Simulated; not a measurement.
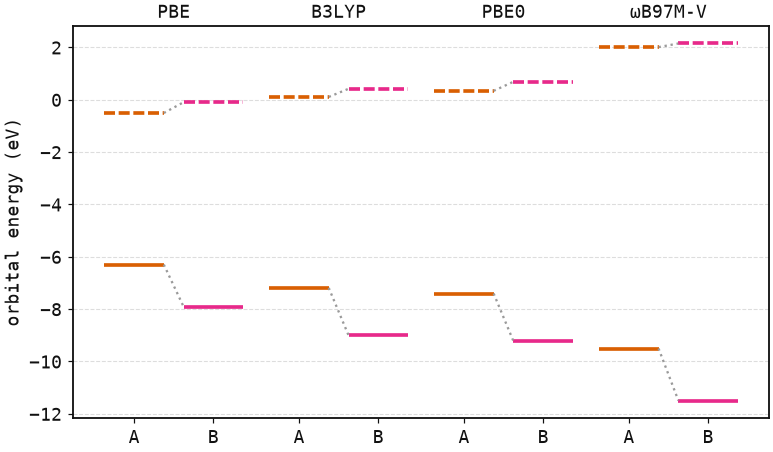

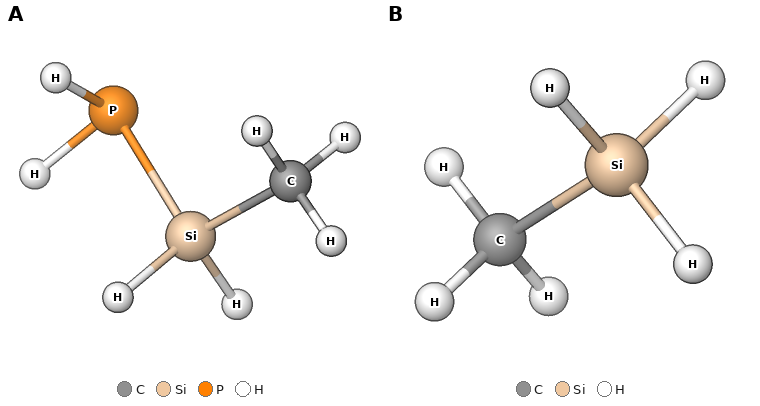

One change: A, CH₇PSi (SMILES C[SiH2]P), becomes B, CH₆Si (SMILES C[SiH3]). PH₂ on Si is replaced by H. HOMO (solid) and LUMO (dashed) computed in def2-TZVPP at PBE0-D4/def2-TZVP geometries, both minima by their frequencies, gas phase. Empty levels above zero depend strongly on the basis.

What does the change do to HOMO and LUMO?

PBE: the HOMO falls by 1.61 eV, the LUMO rises by 0.41 eV, and the separation goes from 5.79 to 7.82 eV. B3LYP: the HOMO falls by 1.81 eV, the LUMO rises by 0.31 eV, and the separation goes from 7.30 to 9.42 eV. PBE0: the HOMO falls by 1.82 eV, the LUMO rises by 0.35 eV, and the separation goes from 7.74 to 9.92 eV. ωB97M-V: the HOMO falls by 1.99 eV, the LUMO rises by 0.14 eV, and the separation goes from 11.52 to 13.64 eV.

Do the functionals agree on the effect?

They agree on the direction for both levels; the HOMO shift lies between −1.99 and −1.61 eV and the LUMO shift between 0.14 and 0.41 eV, while the separations themselves differ by up to 5.8 eV between functionals.
